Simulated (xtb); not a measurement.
**Energy and gradient calculation of CH9AsNSi2**

System: CH9AsNSi2, multiplicity 2.
Method: GFN2-xTB (xtb 6.7.1).

The geometry was optimised with GFN2-xTB.

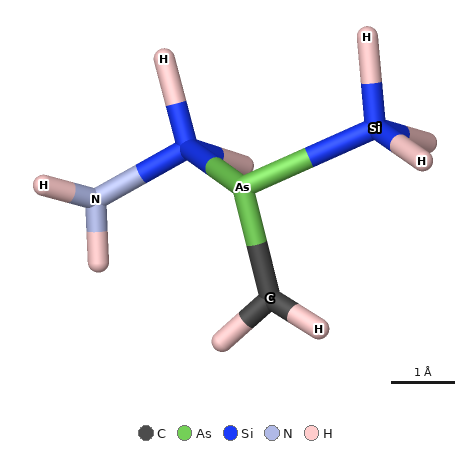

The input geometry (stick view, seen at a tilt). Bond lengths as drawn: As–C 1.86 Å, As–Si 2.32 to 2.35 Å, C–H 1.08 Å, H–N 1.01 Å, H–Si 1.47 Å and N–Si 1.73 Å.

**Input file (coord)**
```
$coord
     -2.682749692825     -1.097609624966      2.198393989822  c
      0.553198425723      0.267396246635      1.937196044876  as
      2.903677574055     -3.409595052140      1.522325571476  si
      0.379154649645      1.913687851886     -2.185978489183  si
     -1.739190541538      4.383786663907     -2.495723498271  n
     -4.312298324612      0.111437149569      1.923627811302  h
     -3.028682957199     -2.625698861123      3.514153598615  h
      2.121293163937     -5.094890604604     -0.542483678596  h
      2.757828511756     -4.865402264029      3.883122624449  h
      5.561237217639     -2.737343880565      1.096589172859  h
     -0.437698364986      0.084829805734     -4.110135423800  h
      2.838633200845      3.022805908951     -2.829108981177  h
     -3.589988307997      4.003517075848     -2.254027526931  h
     -1.324395657183      6.043060687635     -1.657894523657  h
$end
```

Command:
```bash
xtb --gfn 2 --uhf 1 --grad --acc 30 -- coord > run.log 2> xtb.err
```

**Log**
```
* xtb version 6.7.1
   ID    Z sym.   atoms
    1    6 c      1
    2   33 as     2
    3   14 si     3, 4
    4    7 n      5
    5    1 h      6-14

           -------------------------------------------------
          |                Calculation Setup                |
           -------------------------------------------------

          program call               : xtb --gfn 2 --uhf 1 --grad --acc 30 -- coord
          coordinate file            : coord
          omp threads                :                     1

           -------------------------------------------------
          |                 G F N 2 - x T B                 |
           -------------------------------------------------

      * Hamiltonian:
        H0-scaling (s, p, d)           1.850000    2.230000    2.230000
        zeta-weighting                 0.500000
      * Dispersion:
        s8                             2.700000
        a1                             0.520000
        a2                             5.000000
        s9                             5.000000
      * Repulsion:
        kExp                           1.500000    1.000000
        rExp                           1.000000
      * Coulomb:
        alpha                          2.000000
        third order                    shell-resolved
        anisotropic                    true
        a3                             3.000000
        a5                             4.000000
        cn-shift                       1.200000
        cn-exp                         4.000000
        max-rad                        5.000000

          ...................................................
          :                      SETUP                      :
          :.................................................:
          :  # basis functions                  47          :
          :  # atomic orbitals                  44          :
          :  # shells                           22          :
          :  # electrons                        31          :
          :  max. iterations                   250          :
          :  Hamiltonian                  GFN2-xTB          :
          :  restarted?                      false          :
          :  GBSA solvation                  false          :
          :  PC potential                    false          :
          :  electronic temp.          300.0000000     K    :
          :  accuracy                   30.0000000          :
          :  -> integral cutoff          0.2000000E+02      :
          :  -> integral neglect         0.3000000E-06      :
          :  -> SCF convergence          0.3000000E-04 Eh   :
          :  -> wf. convergence          0.3000000E-02 e    :
          :  Broyden damping             0.4000000          :
          :  net charge                          0          :
          :  unpaired electrons                  1          :
          ...................................................

 iter      E             dE          RMSdq      gap      omega  full diag
   1    -15.3575071 -0.153575E+02  0.659E+00    3.54       0.0  T
   2    -15.5141923 -0.156685E+00  0.502E+00    2.13       1.0  T
   3    -15.5728983 -0.587061E-01  0.240E+00    2.65       1.0  T
   4    -15.5712849  0.161341E-02  0.893E-01    2.86       1.0  T
   5    -15.5718005 -0.515605E-03  0.761E-01    2.66       1.0  T
   6    -15.5744885 -0.268792E-02  0.374E-01    2.82       1.0  T
   7    -15.5748156 -0.327129E-03  0.176E-01    2.76       1.0  T
   8    -15.5748223 -0.675983E-05  0.913E-02    2.77       1.0  T
   9    -15.5748340 -0.116281E-04  0.342E-02    2.76       1.0  T
  10    -15.5748355 -0.152231E-05  0.232E-02    2.77       1.2  T
  11    -15.5748358 -0.317678E-06  0.990E-03    2.76       2.7  T

   *** convergence criteria satisfied after 11 iterations ***

         #    Occupation            Energy/Eh            Energy/eV
      -------------------------------------------------------------
         1        2.0000           -0.7231557             -19.6781
       ...           ...                  ...                  ...
        10        2.0000           -0.4287922             -11.6680
        11        2.0000           -0.4264844             -11.6052
        12        2.0000           -0.4092683             -11.1368
        13        2.0000           -0.4019488             -10.9376
        14        2.0000           -0.3714177             -10.1068
        15        2.0000           -0.3637351              -9.8977
        16        1.0000           -0.2928787              -7.9696 (HOMO)
        17                         -0.1912858              -5.2052 (LUMO)
        18                         -0.1878455              -5.1115
        19                         -0.1755797              -4.7778
        20                         -0.1630838              -4.4377
        21                         -0.1533708              -4.1734
       ...                                ...                  ...
        44                          1.4655116              39.8786
      -------------------------------------------------------------
                  HL-Gap            0.1015929 Eh            2.7645 eV
             Fermi-level           -0.2851946 Eh           -7.7605 eV

 SCC (total)                   0 d,  0 h,  0 min,  0.012 sec
 SCC setup                      ...        0 min,  0.000 sec (  0.960%)
 Dispersion                     ...        0 min,  0.000 sec (  0.672%)
 classical contributions        ...        0 min,  0.000 sec (  0.200%)
 integral evaluation            ...        0 min,  0.002 sec ( 18.968%)
 iterations                     ...        0 min,  0.006 sec ( 46.420%)
 molecular gradient             ...        0 min,  0.004 sec ( 30.873%)
 printout                       ...        0 min,  0.000 sec (  1.783%)

         :::::::::::::::::::::::::::::::::::::::::::::::::::::
         ::                     SUMMARY                     ::
         :::::::::::::::::::::::::::::::::::::::::::::::::::::
         :: total energy             -15.420469619584 Eh    ::
         :: gradient norm              0.000060478216 Eh/a0 ::
         :: HOMO-LUMO gap              2.764484019775 eV    ::
         ::.................................................::
         :: SCC energy               -15.574808389338 Eh    ::
         :: -> isotropic ES            0.039060103023 Eh    ::
         :: -> anisotropic ES          0.005506067166 Eh    ::
         :: -> anisotropic XC          0.008104330497 Eh    ::
         :: -> dispersion             -0.011194123390 Eh    ::
         :: repulsion energy           0.154338769753 Eh    ::
         :: add. restraining           0.000000000000 Eh    ::
         :: total charge              -0.000000000000 e     ::
         :::::::::::::::::::::::::::::::::::::::::::::::::::::

           -------------------------------------------------
          |                Property Printout                |
           -------------------------------------------------

    * Orbital Energies and Occupations

         #    Occupation            Energy/Eh            Energy/eV
      -------------------------------------------------------------
         1        2.0000           -0.7231557             -19.6781
       ...           ...                  ...                  ...
         4        2.0000           -0.5671741             -15.4336
         5        2.0000           -0.5295912             -14.4109
         6        2.0000           -0.5156841             -14.0325
         7        2.0000           -0.4575653             -12.4510
         8        2.0000           -0.4543756             -12.3642
         9        2.0000           -0.4313047             -11.7364
        10        2.0000           -0.4287922             -11.6680
        11        2.0000           -0.4264844             -11.6052
        12        2.0000           -0.4092683             -11.1368
        13        2.0000           -0.4019488             -10.9376
        14        2.0000           -0.3714177             -10.1068
        15        2.0000           -0.3637351              -9.8977
        16        1.0000           -0.2928787              -7.9696 (HOMO)
        17                         -0.1912858              -5.2052 (LUMO)
        18                         -0.1878455              -5.1115
        19                         -0.1755797              -4.7778
        20                         -0.1630838              -4.4377
        21                         -0.1533708              -4.1734
        22                         -0.1423457              -3.8734
        23                         -0.1165416              -3.1713
        24                         -0.0877045              -2.3866
        25                         -0.0554814              -1.5097
        26                         -0.0441831              -1.2023
        27                          0.0000500               0.0014
       ...                                ...                  ...
        44                          1.4655116              39.8786
      -------------------------------------------------------------
                  HL-Gap            0.1015929 Eh            2.7645 eV
             Fermi-level           -0.2851946 Eh           -7.7605 eV

     #   Z          covCN         q      C6AA      α(0)
     1   6 c        2.776    -0.173    32.477     9.334
     2  33 as       2.774    -0.120   217.990    27.066
     3  14 si       3.677     0.431    99.031    19.067
     4  14 si       3.577     0.468    99.276    19.159
     5   7 n        2.541    -0.418    30.901     8.256
     6   1 h        0.926     0.017     2.786     2.610
     7   1 h        0.926     0.020     2.733     2.585
     8   1 h        0.916    -0.102     5.652     3.718
     9   1 h        0.917    -0.104     5.694     3.732
    10   1 h        0.917    -0.123     6.457     3.974
    11   1 h        0.917    -0.091     5.275     3.592
    12   1 h        0.917    -0.110     5.947     3.814
    13   1 h        0.861     0.154     1.377     1.838
    14   1 h        0.861     0.153     1.381     1.841

 Mol. C6AA /au·bohr⁶  :       4007.653361
 Mol. C8AA /au·bohr⁸  :     171762.807305
 Mol. α(0) /au        :        110.587884

Wiberg/Mayer (AO) data.
largest (>0.10) Wiberg bond orders for each atom

 ---------------------------------------------------------------------------
     #   Z sym  total        # sym  WBO       # sym  WBO       # sym  WBO
 ---------------------------------------------------------------------------
     1   6 c    3.566 --     2 as   1.514     6 h    0.952     7 h    0.952
     2  33 as   3.719 --     1 c    1.514     3 si   0.937     4 si   0.846
     3  14 si   3.650 --     2 as   0.937    10 h    0.868     9 h    0.867
                             8 h    0.863
     4  14 si   3.802 --     5 n    1.127    12 h    0.854    11 h    0.847
                             2 as   0.846
     5   7 n    3.181 --     4 si   1.127    13 h    0.965    14 h    0.965
     6   1 h    0.999 --     1 c    0.952
     7   1 h    0.999 --     1 c    0.952
     8   1 h    0.989 --     3 si   0.863
     9   1 h    0.988 --     3 si   0.867
    10   1 h    0.984 --     3 si   0.868
    11   1 h    0.992 --     4 si   0.847
    12   1 h    0.987 --     4 si   0.854
    13   1 h    0.976 --     5 n    0.965
    14   1 h    0.977 --     5 n    0.965
 ---------------------------------------------------------------------------

Topologies differ in total number of bonds
Writing topology from bond orders to xtbtopo.mol

molecular dipole:
                 x           y           z       tot (Debye)
 q only:        0.203       0.263      -0.228
   full:       -0.084       0.330      -0.017       0.867
molecular quadrupole (traceless):
                xx          xy          yy          xz          yz          zz
 q only:       -0.227      -1.676       2.312       1.201       0.981      -2.085
  q+dip:        1.688      -0.633       2.520       0.293       2.549      -4.208
   full:        1.802      -1.607       2.560      -0.097       2.053      -4.362

           -------------------------------------------------
          | TOTAL ENERGY              -15.420469619584 Eh   |
          | GRADIENT NORM               0.000060478216 Eh/α |
          | HOMO-LUMO GAP               2.764484019775 eV   |
           -------------------------------------------------

------------------------------------------------------------------------
------------------------------------------------------------------------
 total:
 *  cpu-time:     0 d,  0 h,  0 min,  0.025 sec
 * ratio c/w:     0.994 speedup
 SCF:
 *  cpu-time:     0 d,  0 h,  0 min,  0.012 sec
 * ratio c/w:     1.000 speedup
```

**Standard error**
```
normal termination of xtb
```

**Summary**

- outcome: converged
- electrons treated: 31
- total energy: −15.420470 hartree
- dispersion energy: −0.011194 hartree
- basis functions: 47
- largest force: 0.001 eV/Å
- dipole moment: 0.87 D
- hardware: 1 thread of Intel Xeon @ 2.70GHz, 189 GiB of memory available, shared host
- peak memory: 0.071 GiB

**Notes**

Settings noted for this run: method = gfn2-xtb; task = gradient; x = {"accuracy": 30}; geo = {"prev": "A"}. These settings are looser than, or depart from, a standard set-up, so the numbers are not reference values for this system. Also noted for this run: no spin polarisation: high-spin states lie too high.
